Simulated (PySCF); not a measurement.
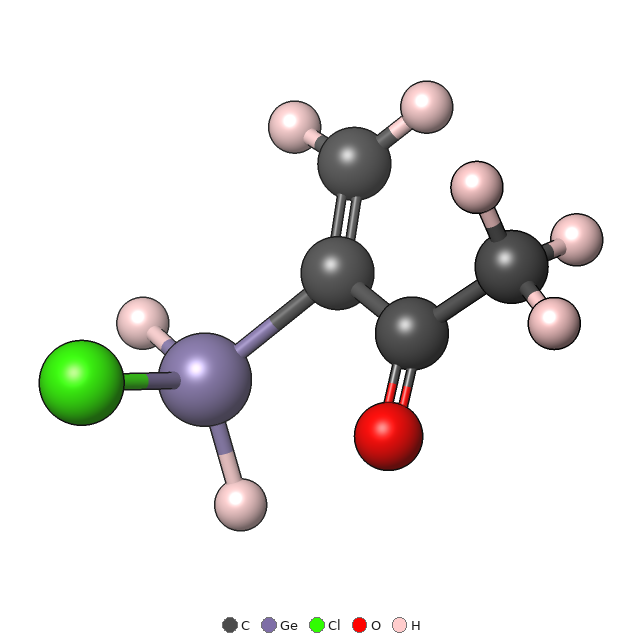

Computed geometry: GFN2-xTB optimisation. No frequency run is at hand to confirm it as a minimum. Level of theory: PBE0/def2-SVPD, gas phase (PySCF 2.14.0). Excitations: vertical, linear response.

Question: What is the mean static polarisability?

Answer: 93.3 bohr³.

Question: Give the dipole moment at this level.

Answer: 4.36 D.

Question: Give the brightest of the 8 lowest singlets at this level.

Answer: 6.17 eV.

Question: What is the LUMO energy (Kohn–Sham orbital)?

Answer: −2.15 eV.

The geometry is semi-empirical. Around Ge such bond lengths and angles can be off by a tenth of an ångström or more and by several degrees, and values that hang on the shape move with them.

The TDDFT PBE0/def2-SVPD run behind this (14 atoms in its input) took 45 s of wall time on one thread of Arm Neoverse V2, with a peak memory of 1 GiB. The host was shared with other jobs.
